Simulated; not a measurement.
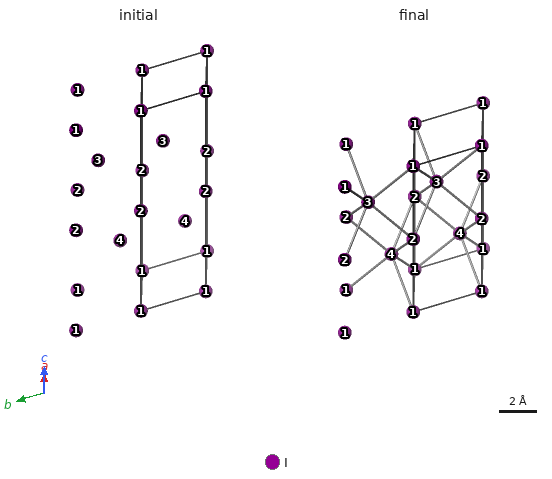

The structure of crystalline I (built on the dhcp_194 type) before (left) and after (right) a relaxation, at one scale.

A ball-and-stick model of the cell of the calculation, repeated 1 × 2 × 1 with one cell outlined, seen from a free direction.

Case: dhcp type (P6_3/mmc, No. 194).

Level of theory: DFT r2SCAN, scalar-relativistic, plane waves, PAW.

Input file:
```yaml
crystal:
  lattice:
    - [4.0947195217, 0.0, 0.0]
    - [-2.0473597608, 3.5461311272, 0.0]
    - [0.0, 0.0, 13.206278644]
  atoms:
    - { symbol: I, position: [0.0, 0.0, 0.0] }
    - { symbol: I, position: [0.0, 0.0, 0.5] }
    - { symbol: I, position: [0.3333333333, 0.6666666667, 0.75] }
    - { symbol: I, position: [0.6666666667, 0.3333333333, 0.25] }
basis:
  ecutwfc: 500
kpoints:
  mp_grid: { grid: [15, 15, 4] }
hamiltonian:
  xc: r2scan
scf:
  occupations: { method: gaussian, width: 0.1 }
output:
  forces: true
  stress: true
  eigenvalues: true
relax:
  adjacent_minimum: "off"
  f_tol: 0.01
  max_steps: 80
  cell: { stress_tol: 0.05 }
```

**Describe what moved and what it gained.**

The atoms keep their places relative to the cell (all moves are under 0.005 Å). The drawn cell changes as follows: a = b 4.095 → 4.325 Å (+5.6 %), c 13.206 → 9.616 Å (−27.2 %); the volume changes by −18.8 %. Some distances before and after: I1–I3 4.061 → 3.466 Å. The space group stays P6_3/mmc (No. 194). The energy falls by 1.232 eV per cell of the calculation in 8 accepted moves (9 points after the start). All forces vanish by symmetry, so only the cell relaxes. The pressure goes from −3.23 to −0.02 GPa. The SCF was repeated once at an unchanged geometry on a basis and grid sized afresh for the cell, which shifted the energy by 1.1 meV per cell of the calculation at most. The run took of the order of 4 core-minutes on a shared host.
